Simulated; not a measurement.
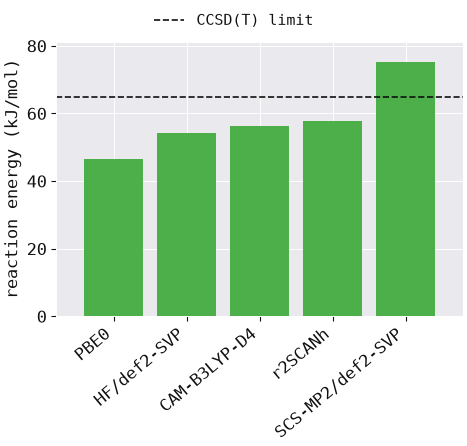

Electronic reaction energy of CH₆OSiZn (C[SiH2][O][ZnH]) + H₂ ([H][H]) → ZnH₂ ([ZnH2]) + CH₆OSi (C[SiH2]O) (SMILES in brackets) at several levels (functionals in def2-TZVPP unless a basis is named), isolated molecules at PBE0-D4 triple-zeta geometries, minima by their frequencies, no zero-point or thermal terms. The line is frozen-core CCSD(T) at the basis limit (MP2 extrapolated from triple and quadruple zeta, plus CCSD(T) less MP2 in a smaller set). Choice of cores on heavy atoms: Zn/Cu 3s3p. No dispersion term is added to PBE0 and r2SCANh. The distance of HF/def2-SVP and SCS-MP2/def2-SVP to the limit includes basis error. The limit lies 4.4 kJ/mol from CCSD(T)/def2-TZVPP, so the line itself is uncertain by a part of that.

### Which level comes closest to the line (CCSD(T) limit), and which misses most?

Closest r2SCANh (57.7 kJ/mol), against 64.9 kJ/mol; farthest PBE0 (46.5 kJ/mol).

### Give the values.

| level | kJ/mol | less CCSD(T) limit |
| --- | --- | --- |
| PBE0 | 46.5 | −18.4 |
| HF/def2-SVP | 54.3 | −10.6 |
| CAM-B3LYP-D4 | 56.2 | −8.7 |
| r2SCANh | 57.7 | −7.2 |
| SCS-MP2/def2-SVP | 75.2 | 10.3 |
| CCSD(T) limit | 64.9 | 0.0 |

Known limits of this run: no scalar relativity up to krypton; one conformer of each flexible molecule.
